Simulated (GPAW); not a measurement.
# Mean inner potential of TiO₂ from a slab

TiO₂, tetragonal, space group I4₁/amd (No. 141); a = 3.809 Å and c = 9.703 Å. An unrelaxed 9.7 Å thick slab with its faces normal to [001] was run with PBE in GPAW. The curves are averages over planes parallel to the faces: above, the electron density less that of free spherical atoms; below, what this does to the electrostatic potential. Grey lines mark the atomic planes; the vacuum lies on both sides.

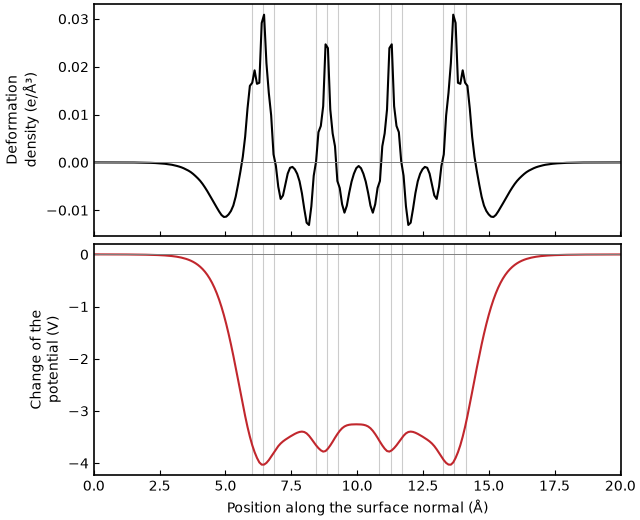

Averaged over the slab the potential changes by −3.60 V. Superposed free atoms alone have a mean inner potential of 17.00 V, so the slab comes to 13.40 V. The inner potential measures how far the electron clouds reach out, and bonding draws them in.

Unless a measurement is named, the values are calculated.

Run times and hardware (GPAW, PBE, TiO2, cutoff 550 eV), all on 4 MPI ranks of Arm Neoverse V1, shared host:

| run | atoms | k-mesh | wall time |
| --- | --- | --- | --- |
| SCF and density | 6 | 5×5×5 | 19 s |
| slab of the crystal | – | 4×4×1 | 54 s |
